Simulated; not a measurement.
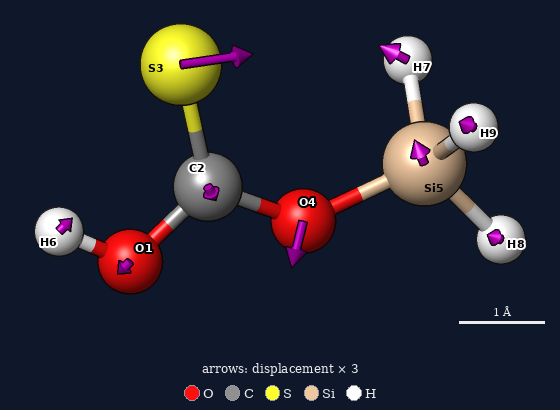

This is a relaxation of CH₄O₂SSi (coarse preliminary run). The starting structure is drawn; purple arrows show the displacements, magnified 3 times. The two geometries are superimposed by the best rigid fit.

A ball-and-stick model, seen at a tilt.

The start comes from a force field.

Computed with RKS PBE-D4/def2-SVP.

The input:
```yaml
crystal:
  periodic: [false, false, false]
  atoms:
    - {symbol: O, position_ang: [-1.867100, 1.259100, 0.338000]}
    - {symbol: C, position_ang: [-0.731200, 0.702800, 0.512800]}
    - {symbol: S, position_ang: [0.053600, 1.002600, 1.901900]}
    - {symbol: O, position_ang: [-0.325200, -0.057400, -0.536900]}
    - {symbol: Si, position_ang: [0.946300, -1.002900, -0.792000]}
    - {symbol: H, position_ang: [-2.106000, 1.864500, 1.105100]}
    - {symbol: H, position_ang: [2.186900, -0.143400, -0.766000]}
    - {symbol: H, position_ang: [0.885300, -1.651300, -2.099800]}
    - {symbol: H, position_ang: [1.045900, -2.020300, 0.319800]}
basis:
  gaussian: {orbitals: def2-SVP}
hamiltonian: {xc: pbe, dispersion: d4}
relax: {f_tol: 0.03, max_steps: 200}
```

Launched with:
```bash
dft run in.yaml --threads 4 --pin off --events-out ev --progress --plain --max-ram 10444MiB
```

### Describe the change and its energy.

The energy falls by 0.627 eV in 9 geometry steps. Largest force component: 3.7 eV/Å at the start, 0.029 eV/Å at the end. The largest move after the best rigid fit is that of S3, 0.31 Å. By element the largest moves are S 0.31 Å, O 0.20 Å, H 0.14 Å, Si 0.11 Å, C 0.08 Å. Among the contacts that change: S3–Si5 3.475 → 3.120 Å, O4–Si5 1.605 → 1.744 Å, O1–C2 1.277 → 1.338 Å, C2–S3 1.623 → 1.664 Å. Among the angles between lasting bonds that change: C2–O4–Si5 133.6° → 118.6°, O4–Si5–H8 111.8° → 100.4°, O1–C2–S3 117.8° → 124.7°.

Time and hardware: the run behind this (9 atoms in its input) took 14 s (wall time) on 4 threads of Arm Neoverse V1. The host was shared, so the time is rough. The program was a development build.
